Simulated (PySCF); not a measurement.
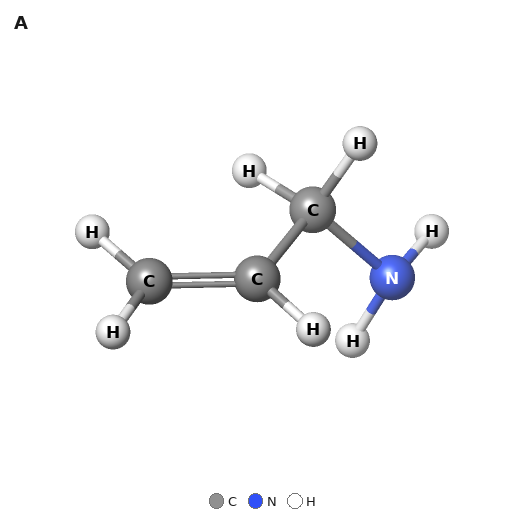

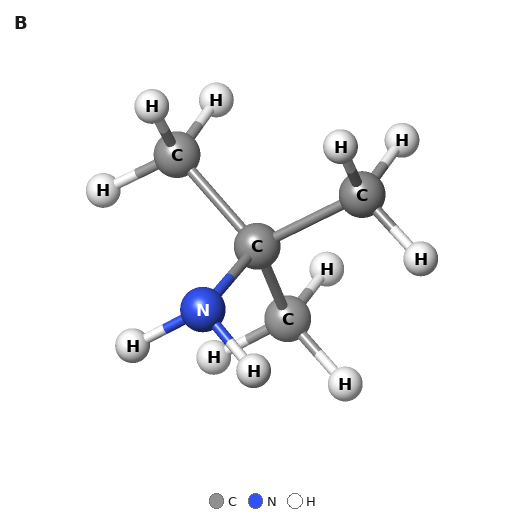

Two related species, optimised with GFN2-xTB; properties computed with PySCF 2.14.0. Both: charge 0, singlet.

> Identify both.

A is C3H7N (C=CCN), B is C4H11N (CC(C)(C)N).

Compare them. With PBE0/def2-SVPD: dipole moment (D), HOMO–LUMO gap (eV), HOMO energy (Kohn–Sham orbital) (eV), lowest vertical singlet excitation (eV), mean static polarisability (bohr³). With GFN2-xTB: mean N–C length (Å), mean N–H length (Å).

```csv
quantity,A,B
dipole moment (D),1.23,1.17
HOMO–LUMO gap (eV),7.19,7.39
HOMO energy (Kohn–Sham orbital) (eV),−6.97,−6.82
lowest vertical singlet excitation (eV),5.92,6.17
mean static polarisability (bohr³),47.9,60.2
mean N–C length (Å),1.458,1.460
mean N–H length (Å),1.015,1.015
```

Each is one conformer, and no frequency run is at hand to confirm it as a minimum.

Cost: 3 timed runs behind this (inputs of 11 to 16 atoms) took 13 to 39 s of wall time each, on one thread (processor not recorded).
